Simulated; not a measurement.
# Phonons of LaSiSn in the AlB2 type

The plan: relax LaSiSn in the AlB2 type, check its phonons, and, if the lattice is stable, compute its Eliashberg function and ρ(T).

Calculated with an electronic-structure code; DFT PBE, scalar-relativistic, plane waves, PAW; PAW set soft_1.

The structure was built from a prototype and need not be the compound's stable phase.

### 1. The starting structure

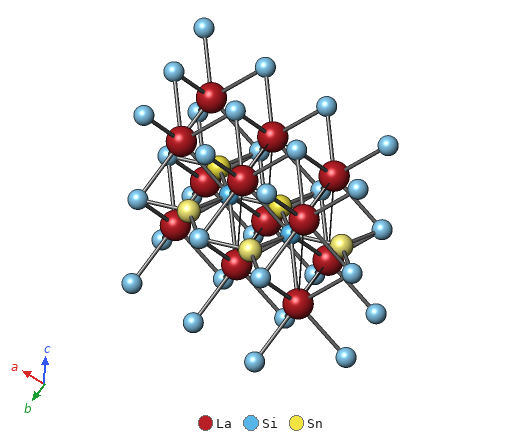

The starting structure, seen from a free direction (lanthanum red, silicon blue, tin yellow). 2×1×1 cells are drawn. Some periodic images of atoms are drawn too.

### 2. Relaxation

The structure is brought to rest under this functional.

input.yaml

```yaml
crystal:
  lattice:
    - [4.51995, 0.0, 0.0]
    - [-2.25997, 3.91439, 0.0]
    - [0.0, 0.0, 4.74595]
  atoms:
    - { symbol: La, position: [0.0, 0.0, 0.0] }
    - { symbol: Si, position: [0.33333333, 0.66666667, 0.5] }
    - { symbol: Sn, position: [0.66666667, 0.33333333, 0.5] }
kpoints:
  mp_grid: { grid: [9, 9, 6] }
hamiltonian:
  xc: pbe
  pseudopotentials: { kind: paw, paw: { folder: soft_1 } }
scf:
  occupations: { method: gaussian, width: 0.1 }
output:
  forces: true
  stress: true
  eigenvalues: true
relax:
  adjacent_minimum: "off"
  f_tol: 0.005
  max_steps: 80
  cell: { stress_tol: 0.05 }
```

Launch:

```console
> dft run input.yaml --threads 4 --pin off --max-ram 12288MiB --backend cpu --events-out ev --progress --plain --runs-dir out
```

Numbers of over 12 decimals in the logs are rounded to 6 here.

The program printed:

```text
Engine: dft, aarch64-unknown-linux-gnu
Pseudopotentials: kind: paw
Pseudopotential: La, paw, valence charge 11, recommended cutoff 420 eV (normal), soft_1/La.paw
Pseudopotential: Si, paw, valence charge 4, recommended cutoff 420 eV (normal), soft_1/Si.paw
Pseudopotential: Sn, paw, valence charge 14, recommended cutoff 420 eV (normal), soft_1/Sn.paw
Functional definition: PBE
  parameter kappa = 0.804
  parameter beta = 0.066725
  exchange = pbe_x(kappa = kappa, mu = beta*pi^2/3)
  correlation = pbe_c(beta = beta)
Crystal: 3 atoms, lattice volume = 83.969 Å³
Basis set: ecut = 420 eV, 1629 PW (Γ), exchange–correlation on 64×64×64 points (8 copies of the dense FFT grid, shifted against one another)
Bands: 19, of which v1, the nominal top of the filled ones, is band 15 counted from 1 (14 counted from 0)
Symmetry: 12 space group operations
Space group: P-6m2 (ITA 187), of the structure as read, at distance tolerance 4.4e-5 Å
k-points: 48 of 486 (time reversal used)
Non-local potential: La, projectors of the file, l = 0: 3, l = 1: 2, l = 2: 2, l = 3: 3
Non-local potential: Si, projectors of the file, l = 0: 2, l = 1: 2, l = 2: 1
Non-local potential: Sn, projectors of the file, l = 0: 2, l = 1: 2, l = 2: 2, l = 3: 1
PAW form: soft (Blöchl's): semilocal exchange-correlation on the pseudo side does not see the compensation charge
PAW one-centre angular grid: La, 590 points (default); XC on 64 Gauss nodes
PAW one-centre angular grid: Si, 110 points (default); XC on 64 Gauss nodes
PAW one-centre angular grid: Sn, 590 points (default); XC on 64 Gauss nodes
Initial density: superposition of atomic densities (chi_scale 0.1, normalization cell, long waves kept (reshape's long-wave potential 0.00 eV rms))
Initial wavefunctions: pseudopotential atomic-orbital guess
Functional: x = pbe(κ = 0.804, μ = 0.219515), c = pbe(β = 0.066725)
SCF iter   1: F=—  HF=-12912.322588 eV  |F-HF|=—  |Δ(HF+E_count)|=         —  Δρ=3.48e-2  dr2=2.63e0  ethr=3.10e-3  ⟨swp⟩=5.9  Hψ=4892  notcnv=0
preconditioner: auto → Kerker (q_TF=auto, 2.285 Å⁻¹)  [metal: Δε(μ)=0.018 eV  Ē_g=12.943 eV  σ=0.100 eV  W_gap=0.10  n_scr=20 (ndim 8)  ℏωp=21.1 eV  f_vac=0.000  D(μ)=3.43/eV (n_scr^D=22)]
SCF iter   2: F=—  HF=-12911.760665 eV  |F-HF|=—  |Δ(HF+E_count)|=   5.62e-1  Δρ=1.71e-2  dr2=3.98e-1  ethr=3.10e-3  ⟨swp⟩=3.9  Hψ=2445  notcnv=0  defer=1
SCF iter   3: F=—  HF=-12911.655939 eV  |F-HF|=—  |Δ(HF+E_count)|=   1.05e-1  Δρ=7.45e-3  dr2=8.30e-2  ethr=1.37e-3  ⟨swp⟩=3.5  Hψ=1725  notcnv=0  defer=1
SCF iter   4: F=—  HF=-12911.628390 eV  |F-HF|=—  |Δ(HF+E_count)|=   2.75e-2  Δρ=1.34e-3  dr2=2.10e-3  ethr=2.86e-4  ⟨swp⟩=2.7  Hψ=1520  notcnv=0  defer=4
SCF iter   5: F=—  HF=-12911.628281 eV  |F-HF|=—  |Δ(HF+E_count)|=   1.08e-4  Δρ=4.71e-4  dr2=1.82e-4  ethr=7.24e-6  ⟨swp⟩=2.5  Hψ=1925  notcnv=0  defer=4
SCF iter   6: F=—  HF=-12911.628267 eV  |F-HF|=—  |Δ(HF+E_count)|=   1.41e-5  Δρ=1.15e-4  dr2=1.86e-5  ethr=6.28e-7  ⟨swp⟩=2.0  Hψ=1478  notcnv=0  defer=4
SCF iter   7: F=—  HF=-12911.628244 eV  |F-HF|=—  |Δ(HF+E_count)|=   2.29e-5  Δρ=3.57e-5  dr2=1.53e-6  ethr=6.40e-8  ⟨swp⟩=2.1  Hψ=1266  notcnv=0  defer=4
SCF iter   8: F=-12911.628244 eV  HF=-12911.628244 eV  |F-HF|=1.65e-8  |Δ(HF+E_count)|=   2.60e-7  Δρ=4.88e-6  dr2=4.00e-8  ethr=3.45e-10  ⟨swp⟩=7.9  Hψ=6291  notcnv=0
the search or the solves at the SCF's close seem to have found levels that the self-consistency loop had missed (the run counts 1). By its estimate they hold under 1e-12 electrons; where the run keeps them, the occupations were computed again with them
SCF 1 converged in 8 iterations: F = -12911.628244 eV  dr2 = 4.00e-8
  greatest PAW one-centre occupation: 0.990 electrons in one spin orbital (limit 2), on the Sn atom at site 2 (counted from 0), in its partial waves of l = 2
relax step   1: F+E_penalty+E_count = -12911.62824410 eV  Δ(F+E_penalty+E_count) = +0.000e0 eV  max|allowed force component| = 3.331e-16 eV/Å  Δτ_max = 0.0000 Å  P = -1.838 GPa  Ω = 83.969 Å³  (8 SCF iters, dr2 threshold 1.00e-7 eV, accepted)
Crystal: 3 atoms, lattice volume = 80.970 Å³
Basis set: ecut = 420 eV, 1581 PW (Γ), exchange–correlation on 64×64×64 points (8 copies of the dense FFT grid, shifted against one another)
Initial density: handed on by an earlier stage of this run
Initial wavefunctions: those handed on with the density
iter 1 solved again at ethr=4.66e-5 eV; its pass at ethr=3.10e-3 eV (dr2=1.35e-2 eV) is discarded
SCF iter   1: F=—  HF=-12911.758327 eV  |F-HF|=—  |Δ(HF+E_count)|=         —  Δρ=2.81e-3  dr2=1.41e-2  ethr=4.66e-5  ⟨swp⟩=2.0  Hψ=8016  notcnv=0
preconditioner: auto → Kerker (q_TF=auto, 2.299 Å⁻¹)  [metal: Δε(μ)=0.012 eV  Ē_g=14.526 eV  σ=0.100 eV  W_gap=0.07  n_scr=20 (ndim 8)  ℏωp=21.4 eV  f_vac=0.000  D(μ)=3.03/eV (n_scr^D=20)]
SCF iter   2: F=—  HF=-12911.755375 eV  |F-HF|=—  |Δ(HF+E_count)|=   2.95e-3  Δρ=1.77e-3  dr2=5.65e-3  ethr=4.66e-5  ⟨swp⟩=1.4  Hψ=930  notcnv=0
SCF iter   3: F=—  HF=-12911.753569 eV  |F-HF|=—  |Δ(HF+E_count)|=   1.81e-3  Δρ=2.38e-4  dr2=6.43e-5  ethr=1.95e-5  ⟨swp⟩=2.2  Hψ=1408  notcnv=0
SCF iter   4: F=—  HF=-12911.753601 eV  |F-HF|=—  |Δ(HF+E_count)|=   3.18e-5  Δρ=1.03e-4  dr2=1.42e-5  ethr=2.22e-7  ⟨swp⟩=2.5  Hψ=1687  notcnv=0
SCF iter   5: F=—  HF=-12911.753599 eV  |F-HF|=—  |Δ(HF+E_count)|=   1.75e-6  Δρ=3.20e-5  dr2=1.80e-6  ethr=4.88e-8  ⟨swp⟩=2.9  Hψ=1618  notcnv=0
SCF iter   6: F=-12911.753599 eV  HF=-12911.753599 eV  |F-HF|=4.87e-8  |Δ(HF+E_count)|=   4.04e-7  Δρ=1.04e-5  dr2=1.46e-7  ethr=1.03e-9  ⟨swp⟩=8.6  Hψ=5544  notcnv=0
SCF 2 converged in 6 iterations: F = -12911.753599 eV  dr2 = 1.46e-7
relax step   2: F+E_penalty+E_count = -12911.75359888 eV  Δ(F+E_penalty+E_count) = -1.254e-1 eV  max|allowed force component| = 1.214e-16 eV/Å  Δτ_max = 0.0000 Å  P = -0.461 GPa  Ω = 80.970 Å³  energy of the carried Pulay correction = +1.096e-4 eV  (6 SCF iters, dr2 threshold 3.00e-7 eV, accepted)
Crystal: 3 atoms, lattice volume = 79.331 Å³
Basis set: ecut = 420 eV, 1557 PW (Γ), exchange–correlation on 64×64×64 points (8 copies of the dense FFT grid, shifted against one another)
iter 1 solved again at ethr=5.74e-5 eV; its pass at ethr=3.10e-3 eV (dr2=1.67e-2 eV) is discarded
SCF iter   1: F=—  HF=-12911.808766 eV  |F-HF|=—  |Δ(HF+E_count)|=         —  Δρ=3.28e-3  dr2=1.65e-2  ethr=5.74e-5  ⟨swp⟩=2.0  Hψ=8344  notcnv=0
preconditioner: auto → Kerker (q_TF=auto, 2.307 Å⁻¹)  [metal: Δε(μ)=0.043 eV  Ē_g=14.530 eV  σ=0.100 eV  W_gap=0.23  n_scr=20 (ndim 8)  ℏωp=21.7 eV  f_vac=0.000  D(μ)=2.62/eV (n_scr^D=20)]
SCF iter   2: F=—  HF=-12911.805623 eV  |F-HF|=—  |Δ(HF+E_count)|=   3.14e-3  Δρ=2.05e-3  dr2=6.70e-3  ethr=5.69e-5  ⟨swp⟩=1.4  Hψ=945  notcnv=0
SCF iter   3: F=—  HF=-12911.803693 eV  |F-HF|=—  |Δ(HF+E_count)|=   1.93e-3  Δρ=2.83e-4  dr2=7.10e-5  ethr=2.31e-5  ⟨swp⟩=2.5  Hψ=1434  notcnv=0
SCF iter   4: F=—  HF=-12911.803721 eV  |F-HF|=—  |Δ(HF+E_count)|=   2.81e-5  Δρ=7.99e-5  dr2=1.05e-5  ethr=2.45e-7  ⟨swp⟩=2.2  Hψ=1621  notcnv=0
SCF iter   5: F=—  HF=-12911.803719 eV  |F-HF|=—  |Δ(HF+E_count)|=   1.84e-6  Δρ=3.07e-5  dr2=1.19e-6  ethr=3.63e-8  ⟨swp⟩=2.2  Hψ=1515  notcnv=0
SCF iter   6: F=-12911.803719 eV  HF=-12911.803719 eV  |F-HF|=7.36e-8  |Δ(HF+E_count)|=   1.09e-7  Δρ=1.13e-5  dr2=1.65e-7  ethr=1.03e-9  ⟨swp⟩=9.2  Hψ=5851  notcnv=0
SCF 3 converged in 6 iterations: F = -12911.803719 eV  dr2 = 1.65e-7
relax step   3: F+E_penalty+E_count = -12911.80371926 eV  Δ(F+E_penalty+E_count) = -5.012e-2 eV  max|allowed force component| = 2.044e-16 eV/Å  Δτ_max = 0.0000 Å  P = -0.014 GPa  Ω = 79.331 Å³  energy of the carried Pulay correction = +1.645e-4 eV  (6 SCF iters, dr2 threshold 3.00e-7 eV, accepted)
Basis set: ecut = 420 eV, 1557 PW (Γ), exchange–correlation on 64×64×60 points (8 copies of the dense FFT grid, shifted against one another)
Initial wavefunctions: pseudopotential atomic-orbital guess (no wavefunctions were taken with the density)
iter 1 solved again at ethr=3.51e-7 eV; its pass at ethr=3.10e-3 eV (dr2=1.02e-4 eV) is discarded
SCF iter   1: F=—  HF=-12911.803638 eV  |F-HF|=—  |Δ(HF+E_count)|=         —  Δρ=4.53e-5  dr2=3.26e-7  ethr=3.51e-7  ⟨swp⟩=3.8  Hψ=7880  notcnv=0
preconditioner: auto → Kerker (q_TF=auto, 2.307 Å⁻¹)  [metal: Δε(μ)=0.024 eV  Ē_g=14.561 eV  σ=0.100 eV  W_gap=0.14  n_scr=20 (ndim 8)  ℏωp=21.7 eV  f_vac=0.000  D(μ)=2.68/eV (n_scr^D=20)]
SCF iter   2: F=—  HF=-12911.803640 eV  |F-HF|=—  |Δ(HF+E_count)|=   2.79e-6  Δρ=2.41e-5  dr2=1.18e-7  ethr=1.13e-9  ⟨swp⟩=2.3  Hψ=1622  notcnv=0
SCF iter   3: F=—  HF=-12911.803641 eV  |F-HF|=—  |Δ(HF+E_count)|=   1.03e-6  Δρ=3.78e-6  dr2=1.71e-8  ethr=4.05e-10  ⟨swp⟩=2.1  Hψ=1435  notcnv=0
SCF iter   4: F=—  HF=-12911.803641 eV  |F-HF|=—  |Δ(HF+E_count)|=   2.11e-9  Δρ=1.48e-6  dr2=2.75e-9  ethr=5.90e-11  ⟨swp⟩=2.8  Hψ=1539  notcnv=0
SCF iter   5: F=—  HF=-12911.803641 eV  |F-HF|=—  |Δ(HF+E_count)|=   1.29e-9  Δρ=2.20e-7  dr2=5.08e-11  ethr=9.47e-12  ⟨swp⟩=2.6  Hψ=1429  notcnv=0
SCF iter   6: F=-12911.803641 eV  HF=-12911.803641 eV  |F-HF|=3.64e-12  |Δ(HF+E_count)|=  5.46e-12  Δρ=6.86e-8  dr2=3.88e-12  ethr=1.00e-12  ⟨swp⟩=6.9  Hψ=4528  notcnv=0
SCF 4 converged in 6 iterations: F = -12911.803641 eV  dr2 = 3.88e-12
relax step   4: F+E_penalty+E_count = -12911.80364135 eV  Δ(F+E_penalty+E_count) = +7.791e-5 eV  max|allowed force component| = 1.857e-16 eV/Å  Δτ_max = 0.0000 Å  P = -0.015 GPa  Ω = 79.331 Å³  stress off target by 2.24e-2 GPa  SCF on the basis re-selected at this cell (its energy is not comparable with the rows above)  (6 SCF iters)
basis re-selected at this cell: Δ(F+E_penalty+E_count) = +7.791e-5 eV, ΔP = -0.001 GPa vs the last step (what re-selecting the basis moved, of the pressure what is left beyond the Pulay correction that the steps carried, after the strain that the cell walked since its last selection, with what the two solves' SCF thresholds leave and, on support functions, any second-order correction that the steps lacked; it is no measure of the basis error at this ecutwfc). The dense FFT grid was sized anew with the basis: this SCF ran on 32×32×30 points, the steps before it on 32×32×32, so part of this shift can come from that change (see relax.cell in the input reference). [rest of the remark cut]
SCF converged after 6 iterations
Free energy (F): -12911.803641 eV
Harris-Foulkes:  -12911.803641 eV  (|F-HF|=3.64e-12)
Internal energy: -12911.790254 eV  (E = F + TS)
E sigma→0 (E₀):  -12911.796948 eV
Entropy (-TS):   -0.013387 eV (-4.462 meV/atom)
Fermi energy:    10.701830 eV
--- Per-component energies (eV) ---
  E_band       = -112.910222
  E_kinetic    = 392.783214
  E_local      = -1515.187165  (includes V_loc(G=0)·N_el)
  E_nonlocal   = 255.403431
  E_hartree    = 712.957932
  E_xc         = -324.886924
  E_vxc        = -272.739018  (∫ρ·V_xc dr)
  E_paw        = -10298.028209  (= ΣΔE_a)
  E_vpaw       = -399.086889  (= ΣTr[D̂ρ^β])
  E_aug_tail   = 0.000328  (compensation charges beyond the density's cutoff)
  E_ewald      = -2134.832861
  E_smearing   = -0.013387  (= −TS)
  E_closure    = 0.000000  (closes the sum)
  Σ components = -12911.803641   (vs F -12911.803641, Δ=0.00e0)
--- Forces (eV/Å), atoms counted from 1 ---
  atom   1  La     0.00000000     0.00000000     0.00000000
  atom   2  Si     0.00000000    -0.00000000    -0.00000000
  atom   3  Sn     0.00000000     0.00000000     0.00000000
  max |Σ_I F_I| component: 5.69e-17 eV/Å
--- Stress (GPa, compression-positive) ---
       -0.010777      -0.000000       0.000000
        0.000000      -0.010777      -0.000000
        0.000000      -0.000000      -0.022430
  P = ⅓ Tr σ = -0.0147 GPa (-0.147 kbar)
--- Band table (eV; the first three rows and the last of 48) ---
  k-point 0: bands = [... 11 lower, 7.9760, 8.0620, 9.5202, 10.0094, 11.6069, 11.6069, 12.4019, 12.4019]
  k-point 1: bands = [... 11 lower, 8.1273, 8.1273, 8.3400, 10.9524, 11.0249, 11.0249, 12.3285, 12.3285]
  k-point 2: bands = [... 11 lower, 8.5026, 8.5026, 8.5910, 10.2585, 10.2585, 11.8478, 11.9394, 11.9394]
  k-point 47: bands = [... 11 lower, 7.2683, 8.6981, 8.7203, 11.7902, 11.9003, 12.1196, 12.3782, 12.5539]
--- Relaxed structure (3 steps of the walk, 3 accepted, 1 SCFs on fresh bases) ---
  F+E_penalty+E_count = -12911.80364135 eV   max|allowed force component| = 1.857e-16 eV/Å   (the final SCF, on the basis selected at the relaxed cell)
  cell:  # Å, volume = 79.3313 Å³
    - [4.624869, -2.95376058051656e-6, -6.222745433046906e-18]
    - [-2.312432, 4.005256, 3.1113692747007328e-18]
    - [-6.5338874183100316e-18, 0, 4.282672]
  atoms:
    - { symbol: La, position: [0, 0, 0] }
    - { symbol: Si, position: [0.333333, 0.666667, 0.500000] }
    - { symbol: Sn, position: [0.666667, 0.333333, 0.500000] }
```

Run time: 15 s. Hardware: 4 threads of Arm Neoverse V1, shared host; peak memory 0.48 GiB; 50 s of CPU time.

Step by step:

```tsv
step	energy less that of the first step (eV)	largest force component (eV/Å)	pressure (GPa)	volume (Å³)
1	0.0000	0.0000	-1.84	83.97
2	-0.1254	0.0000	-0.46	80.97
3	-0.1755	0.0000	-0.01	79.33
4*	-0.1754	0.0000	-0.01	79.33
```

Relaxation steps marked * repeat the geometry before them on a plane-wave basis chosen anew for their cell, so energy and pressure can jump there.

The run keeps the 12 symmetry operations that it works with, so distortions that break them were not tested.

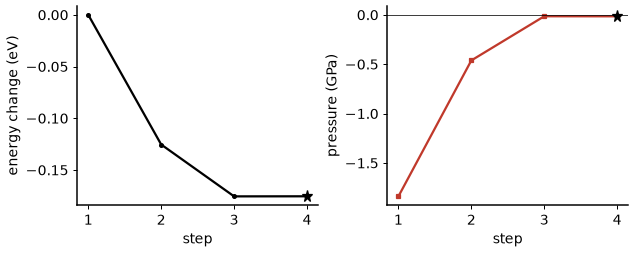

Energy and pressure along the relaxation. Stars mark steps on a basis chosen anew.

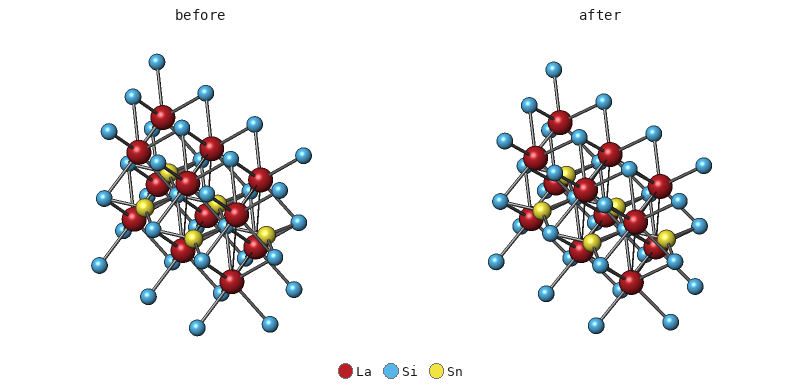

Before and after, at one scale.

```tsv
conventional cell, symmetrised	before	after	change
a (Å)	4.520	4.625	+2.3 %
b (Å)	4.520	4.625	+2.3 %
c (Å)	4.746	4.283	-9.8 %
volume (Å³/atom)	27.99	26.44	-5.5 %
```

The relaxed structure:

```xyz
3
Lattice="4.6249 0.0000 0.0000 -2.3124 4.0053 0.0000 0.0000 0.0000 4.2827" Properties=species:S:1:pos:R:3 pbc="T T T"
La    0.0000    0.0000    0.0000
Si    0.0000    2.6702    2.1413
Sn    2.3124    1.3351    2.1413
```

Numbers from this step:

| Item | Value |
| --- | --- |
| pressure | -0.01466 GPa |
| volume per atom | 26.44 Å³/atom |
| metallic on mesh | yes |
| gap on the k-mesh | 0 eV |

The largest force is now zero by symmetry and the largest stress component 0.022 GPa.

### 3. Tight relaxation

No force is left; the cell is relaxed once more with another smearing and tight thresholds.

input.yaml, the sections that differ from step 2:

```yaml
crystal:
  lattice:
    - [4.6248692517, -2.9538e-06, 0.0]
    - [-2.3124320678, 4.005255738, 0.0]
    - [0.0, 0.0, 4.2826716272]
  atoms:
    - { symbol: La, position: [0.0, 0.0, 0.0] }
    - { symbol: Si, position: [0.3333333333, 0.6666666667, 0.5] }
    - { symbol: Sn, position: [0.6666666667, 0.3333333333, 0.5] }
kpoints:
  mp_grid: { grid: [6, 6, 6] }
scf:
  occupations: { method: methfessel_paxton, width: 0.2 }
relax:
  adjacent_minimum: "off"
  f_tol: 0.001
  max_steps: 60
  cell: { stress_tol: 0.01 }
# hamiltonian, output: as in step 2
```

The program printed:

```text
[the first part of the log is left out]
  E_vxc        = -272.833334  (∫ρ·V_xc dr)
  E_paw        = -10297.893017  (= ΣΔE_a)
  E_vpaw       = -398.909948  (= ΣTr[D̂ρ^β])
  E_aug_tail   = 0.000333  (compensation charges beyond the density's cutoff)
  E_ewald      = -2138.218832
  E_smearing   = -0.009079  (= −TS)
  E_closure    = -0.000000  (closes the sum)
  Σ components = -12911.780017   (vs F -12911.780017, Δ=0.00e0)
[...]
--- Stress (GPa, compression-positive) ---
       -0.002053       0.000000      -0.000000
        0.000000      -0.002053       0.000000
       -0.000000       0.000000      -0.005065
  P = ⅓ Tr σ = -0.0031 GPa (-0.031 kbar)
--- Band table (eV; the first three rows and the last of 28) ---
[...]
--- Relaxed structure (5 steps of the walk, 4 accepted, 1 SCFs on fresh bases) ---
[...]
cell:  # Å, volume = 79.0451 Å³
    - [4.643457, -2.965662542962695e-6, 0]
    - [-2.321726, 4.021353, -5.59457428631044e-19]
    - [0, -5.982071090939922e-19, 4.233130]
  atoms:
    - { symbol: La, position: [0, 0, 0] }
    - { symbol: Si, position: [0.333333, 0.666667, 0.500000] }
    - { symbol: Sn, position: [0.666667, 0.333333, 0.500000] }
```

The job ended after 14 s (4 threads; peak memory 0.45 GiB).

Relaxation path:

```tsv
step	energy less that of the first step (eV)	largest force component (eV/Å)	pressure (GPa)	volume (Å³)
1	0.0000	0.0000	-0.12	79.33
2	-0.0010	0.0000	0.08	79.00
3	-0.0009	0.0000	-0.13	79.12
4	-0.0014	0.0000	0.01	79.05
5	-0.0014	0.0000	0.00	79.05
6	-0.0014	0.0000	0.00	79.05
```

The log counts 1 steps on a newly chosen plane-wave basis, not all of them marked here; energy and pressure can jump at such steps. Relaxation step 3 was tried and not accepted.

```tsv
conventional cell, symmetrised	before	after	change
a (Å)	4.625	4.643	+0.4 %
b (Å)	4.625	4.643	+0.4 %
c (Å)	4.283	4.233	-1.2 %
volume (Å³/atom)	26.44	26.35	-0.4 %
```

The relaxed structure:

```xyz
3
Lattice="4.6435 0.0000 0.0000 -2.3217 4.0214 0.0000 0.0000 0.0000 4.2331" Properties=species:S:1:pos:R:3 pbc="T T T"
La    0.0000    0.0000    0.0000
Si    0.0000    2.6809    2.1166
Sn    2.3217    1.3404    2.1166
```

This step gave:

* pressure: -0.003057 GPa
* volume per atom: 26.35 Å³/atom

The largest force is now zero by symmetry and the largest stress component 0.0051 GPa, small enough for phonons.

(Continued in part 2 of 2.)

[Logs are printed without paths, hosts, clocks, repeated set-up lines and the standing remarks that a program may print on its own settings, such as how far it seeks lower states.]

[Hosts, paths, dates, database ids (printed as entryN), source tags and the programs' standing remarks are cut or masked in the printed files.]
